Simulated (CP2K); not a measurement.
# PM6 run of SnH2ClO (SMILES [OH][SnH][Cl])

What is the vertical electron affinity of SnH2ClO at PM6? 

The results are computed with CP2K 2026.2.

## Step 1: The system as given

The species is SnH2ClO (5 atoms), meant as a doublet with charge 0. SMILES: `[OH][SnH][Cl]`. Geometry: relaxed at PBE0-D4/def2-TZVP. This is one conformer, not always the lowest.

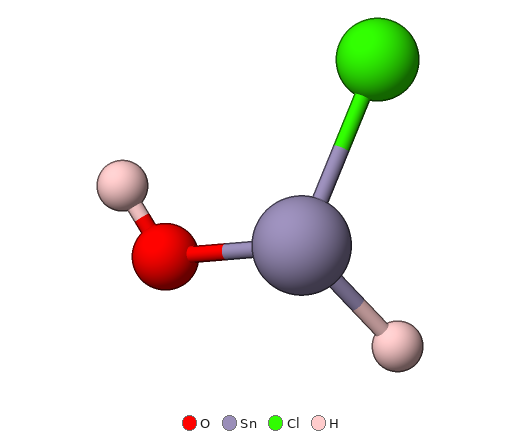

Viewed from a chosen angle; oxygen red, tin purple, chlorine green, hydrogen pink.

## Step 2: Energy and forces at PM6

job.inp reads:

```
&GLOBAL
  PROJECT job
  RUN_TYPE ENERGY_FORCE
  PRINT_LEVEL MEDIUM
&END GLOBAL

&FORCE_EVAL
  METHOD QS
  &DFT
    MULTIPLICITY 2
    SPIN_POLARIZED T
    &QS
      METHOD PM6
      EPS_DEFAULT 1.0E-10
      &SE
        &COULOMB
          CUTOFF [angstrom] 50
          RC_RANGE [angstrom] 0
        &END COULOMB
        &EXCHANGE
          CUTOFF [angstrom] 50
          RC_RANGE [angstrom] 0
        &END EXCHANGE
      &END SE
    &END QS
    # isolated system
    &POISSON
      PERIODIC NONE
      POISSON_SOLVER ANALYTIC
    &END POISSON
    # SCF settings
    &SCF
      SCF_GUESS ATOMIC
      EPS_SCF 1.0E-07
      MAX_SCF 100
      ADDED_MOS 4
      &DIAGONALIZATION
        ALGORITHM STANDARD
      &END DIAGONALIZATION
      &MIXING
        METHOD DIRECT_P_MIXING
        ALPHA 0.4
      &END MIXING
    &END SCF
    &PRINT
      &MOMENTS
        PERIODIC F
        REFERENCE COM
        MAX_MOMENT 1
      &END MOMENTS
      &MO ON
        ENERGIES T
        OCCUPATION_NUMBERS T
        NDIGITS 6
        &EACH
          QS_SCF 0
        &END EACH
        ADD_LAST NUMERIC
      &END MO
      &HIRSHFELD OFF
      &END HIRSHFELD
    &END PRINT
  &END DFT
  # atoms, cell and kinds
  &SUBSYS
    &CELL
      ABC 14.9 15 13.9
      PERIODIC NONE
    &END CELL
    &COORD
      UNIT bohr
      O     -2.4256525     0.1317139    -1.0153498
      Sn     1.2825571     0.2244995    -0.8989427
      Cl     2.3872910    -2.3389140     2.5617127
      H     -3.1242842    -1.4938285    -0.6013109
      H      1.9741969     3.3376343    -0.1243440
    &END COORD
    &TOPOLOGY
      &CENTER_COORDINATES
      &END CENTER_COORDINATES
    &END TOPOLOGY
  &END SUBSYS
  # extra output
  &PRINT
    &FORCES ON
    &END FORCES
  &END PRINT
&END FORCE_EVAL
```

Started as:

```bash
$ OMP_NUM_THREADS=1 cp2k.psmp job.inp > job.out
```

The program printed:

```text
CP2K| version string:                                       CP2K version 2026.2
[...]
 GLOBAL| Method name                                                        CP2K
[...]
 GLOBAL| Run type                                                   ENERGY_FORCE
[...]
                             - Atoms:                                          5
[...]
                             - Spherical basis functions:                     19
[...]
 Number of electrons:                                                         10
[...]
     1 P_Mix/Diag. 0.40E+00    0.0     0.46852857       -21.0726924885 -2.11E+01
[...]
    26 DIIS/Diag.  0.10E-06    0.0     0.00000009       -23.7808237942 -1.63E-13
  *** SCF run converged in    26 steps ***
  Core-core repulsion energy [eV]:                            658.94899454818346
  Core Hamiltonian energy [eV]:                             -1070.03180117002125
  Two-electron integral energy [eV]:                         -472.05263613344619
  Electronic energy [eV]:                                   -1306.05811923674446
  Total energy [eV]:                                         -647.10912468856100
  Atomic reference energy [eV]:                               645.35937210023337
  Heat of formation [kcal/mol]:                               -40.35025645406245
[...]
 SE_DIPOLE| Moment [Debye]         -1.03436043      -1.02795614       2.43705468
 SE_DIPOLE| Derivative [a.u.]       0.00000000       0.00000000       0.00000000
 ENERGY| Total FORCE_EVAL ( QS ) energy [hartree]            -23.780823794180066
 FORCES| Atomic forces [hartree/bohr]
 FORCES|   Atom     x               y               z               |f|
 FORCES|      1  9.74443499E-05 -1.08703034E-02  1.88686329E-03   1.10332789E-02
 FORCES|      2  7.63566762E-03  1.95357379E-02  3.97818166E-03   2.13488737E-02
 FORCES|      3 -4.65922505E-04 -2.36498785E-03  3.44679875E-04   2.43496520E-03
 FORCES|      4 -6.48833584E-03  4.59535977E-03 -1.32447339E-03   8.06040093E-03
 FORCES|      5 -7.78853622E-04 -1.08958065E-02 -4.88525144E-03   1.19662397E-02
 FORCES| Sum     1.11022302E-16 -1.11022302E-16 -1.50053581E-16
 FORCES| Total atomic force                                       2.17181906E-16
[...]
```

It took 0.88 s on 1 thread of Intel Xeon 6975P-C (Granite Rapids), shared host; peak memory 0.18 GiB.

## Step 3: The singlet anion at the same level

calc.inp reads:

```
&GLOBAL
    PROJECT calc
    RUN_TYPE ENERGY_FORCE
    PRINT_LEVEL MEDIUM
&END GLOBAL

&FORCE_EVAL
    METHOD QS
    &DFT
        CHARGE -1
        &QS
            METHOD PM6
            EPS_DEFAULT 1.0E-10
            &SE
                &COULOMB
                    CUTOFF [angstrom] 50
                    RC_RANGE [angstrom] 0
                &END COULOMB
                &EXCHANGE
                    CUTOFF [angstrom] 50
                    RC_RANGE [angstrom] 0
                &END EXCHANGE
            &END SE
        &END QS
        ! no periodic images
        &POISSON
            PERIODIC NONE
            POISSON_SOLVER ANALYTIC
        &END POISSON
        &SCF
            SCF_GUESS ATOMIC
            EPS_SCF 1.0E-07
            MAX_SCF 80
            &DIAGONALIZATION
                ALGORITHM STANDARD
            &END DIAGONALIZATION
            &MIXING
                METHOD DIRECT_P_MIXING
                ALPHA 0.4
            &END MIXING
        &END SCF
        &PRINT
            &MOMENTS
                PERIODIC F
                REFERENCE COM
                MAX_MOMENT 1
            &END MOMENTS
            &MO ON
                ENERGIES T
                OCCUPATION_NUMBERS T
                NDIGITS 6
                &EACH
                    QS_SCF 0
                &END EACH
                ADD_LAST NUMERIC
            &END MO
            &HIRSHFELD OFF
            &END HIRSHFELD
        &END PRINT
    &END DFT
    ! structure
    &SUBSYS
        ! vacuum box
        &CELL
            ABC 14.9 15 13.9
            PERIODIC NONE
        &END CELL
        &COORD
            UNIT bohr
            O     -2.4256525     0.1317139    -1.0153498
            Sn     1.2825571     0.2244995    -0.8989427
            Cl     2.3872910    -2.3389140     2.5617127
            H     -3.1242842    -1.4938285    -0.6013109
            H      1.9741969     3.3376343    -0.1243440
        &END COORD
        &TOPOLOGY
            &CENTER_COORDINATES
            &END CENTER_COORDINATES
        &END TOPOLOGY
    &END SUBSYS
    ! extra output
    &PRINT
        &FORCES ON
        &END FORCES
    &END PRINT
&END FORCE_EVAL
```

Started as:

```bash
$ OMP_NUM_THREADS=1 cp2k.psmp -i calc.inp > calc.out 2>&1
```

The program printed:

```text
CP2K| version string:                                       CP2K version 2026.2
[...]
 GLOBAL| Method name                                                        CP2K
[...]
 GLOBAL| Run type                                                   ENERGY_FORCE
[...]
                             - Atoms:                                          5
[...]
                             - Spherical basis functions:                     19
[...]
 Number of electrons:                                                         20
[...]
     1 P_Mix/Diag. 0.40E+00    0.0     0.85053990       -20.3251990919 -2.03E+01
[...]
    20 DIIS/Diag.  0.46E-07    0.0     0.00000008       -23.8662461460  1.42E-14
  *** SCF run converged in    20 steps ***
  Core-core repulsion energy [eV]:                            658.94899454818346
  Core Hamiltonian energy [eV]:                             -1098.90051571322965
  Two-electron integral energy [eV]:                         -418.96412785639171
  Electronic energy [eV]:                                   -1308.38257964142531
  Total energy [eV]:                                         -649.43358509324196
  Atomic reference energy [eV]:                               645.35937210023337
  Heat of formation [kcal/mol]:                               -93.95359104654504
[...]
 SE_DIPOLE| Moment [Debye]         -0.20090531      -1.34895061       0.25017385
 SE_DIPOLE| Derivative [a.u.]       0.00000000       0.00000000       0.00000000
 ENERGY| Total FORCE_EVAL ( QS ) energy [hartree]            -23.866246145977197
 FORCES| Atomic forces [hartree/bohr]
 FORCES|   Atom     x               y               z               |f|
 FORCES|      1 -3.86644409E-02 -7.27304762E-03  1.18950844E-02   4.11014507E-02
 FORCES|      2  4.08629617E-02  1.47213856E-02 -4.65691057E-02   6.36803144E-02
 FORCES|      3  3.32630963E-03 -1.23094920E-02  2.94423017E-02   3.20848416E-02
 FORCES|      4  3.02879612E-03  1.04944357E-02 -3.58008507E-03   1.14945115E-02
 FORCES|      5 -8.55362653E-03 -5.63328162E-03  8.81180472E-03   1.35109693E-02
 FORCES| Sum    -5.55111512E-17  2.22044605E-16  4.51028104E-17
 FORCES| Total atomic force                                       2.33279999E-16
[...]
```

Wall time 0.86 s (1 thread of Intel Xeon 6975P-C (Granite Rapids), shared host); peak memory 0.18 GiB.

## Step 4: Results

Level: PM6.

```
                                                  quantity           value
                             doublet SnH2ClO: total energy    -23.78082 Eh
                            doublet SnH2ClO: dipole moment          2.84 D
       doublet SnH2ClO: HOMO energy (highest over α and β)        -8.47 eV
        doublet SnH2ClO: LUMO energy (lowest over α and β)        -2.25 eV
doublet SnH2ClO: heat of formation at this unrelaxed shape  -40.4 kcal/mol
                 doublet SnH2ClO: largest force on an atom      1.098 eV/Å
                               singlet anion: total energy    -23.86625 Eh
                                singlet anion: HOMO energy        -2.40 eV
  singlet anion: heat of formation at this unrelaxed shape  -94.0 kcal/mol
                   singlet anion: largest force on an atom      3.275 eV/Å
         vertical electron affinity (to the singlet anion)        2.324 eV
```

In words: At fixed nuclei the extra electron is bound by 2.32 eV (54 kcal/mol). The largest force (doublet SnH2ClO) is 1.10 eV/Å: the shape isn't a stationary point for this species at this level. A minimal valence basis can't be trusted even for the sign of an electron affinity.
